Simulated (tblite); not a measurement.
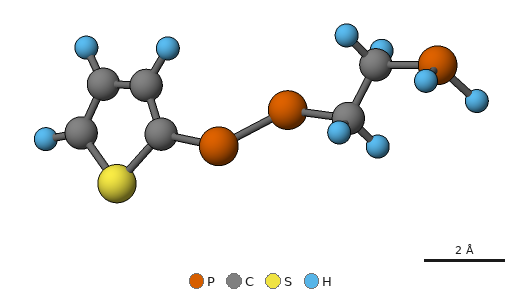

C6H9P3S, before the relaxation. A ball-and-stick model, seen at a tilt.

Theory: tblite 0.8.0, GFN2-xTB geometry optimisation, gas phase.

```xyz
19

P     5.0229   -0.0071    0.0849
C     3.2130    0.3502    0.1912
C     2.4136   -0.3729   -0.8689
P     0.6347    0.1099   -0.6038
P    -0.9277   -1.0659   -0.8986
C    -2.6537   -0.4587   -0.5874
C    -3.0232    0.2632    0.4976
C    -4.3180    0.6120    0.5567
C    -5.0769    0.1823   -0.4987
S    -4.0824   -0.7225   -1.6427
H     5.2559   -1.4165    0.2134
H     5.5644    0.4936   -1.1746
H     2.8354   -0.0319    1.2050
H     2.9785    1.4060    0.1683
H     2.8052    0.0121   -1.8522
H     2.5724   -1.4617   -0.8224
H    -2.2982    0.5428    1.2961
H    -4.7641    1.1868    1.3809
H    -6.1617    0.3873   -0.6068
```

Question: Predict the outcome.

Answer: The energy falls by 2.314 eV in 173 geometry steps. The largest moves after the best rigid fit, 1.73 Å, are those of S10 and H17. By element the largest moves are H 1.73 Å, S 1.72 Å, C 0.94 Å, P 0.85 Å. Some distances before and after: P5–C6 1.856 → 1.791 Å, P1–H12 1.460 → 1.395 Å, C7–C8 1.342 → 1.404 Å, P4–P5 1.978 → 2.038 Å. Bond angles that change, for instance: C3–P4–P5 125.4° → 97.5°, P4–P5–C6 121.0° → 100.8°, H11–P1–H12 110.7° → 91.8°. Among other motions, torsion angles change about C3–P4 by about 60°, P5–C6 by about 35°. The run took 1.9 s on 1 thread of Arm Neoverse V2, on a shared host.

Final geometry:

```xyz
19

P     4.5920   -0.6928    0.3395
C     2.8354   -0.0809    0.3971
C     2.2300    0.1871   -0.9746
P     0.4880    0.8513   -0.7949
P    -0.4631   -0.9408   -0.6054
C    -2.1449   -0.3992   -0.3102
C    -2.6728    0.8336   -0.0221
C    -4.0648    0.8094    0.1625
C    -4.5929   -0.4373    0.0214
S    -3.3984   -1.6104   -0.3383
H     4.3653   -1.6341   -0.6645
H     5.0334    0.2528   -0.5865
H     2.2473   -0.8353    0.9312
H     2.8233    0.8279    1.0075
H     2.8204    0.9409   -1.5036
H     2.2290   -0.7260   -1.5747
H    -2.0683    1.7209    0.0535
H    -4.6511    1.6815    0.3921
H    -5.6177   -0.7397    0.1079
```

After the run, drawn alike:

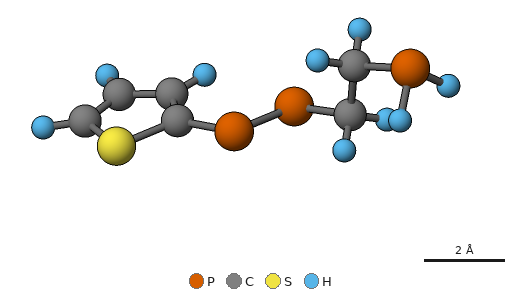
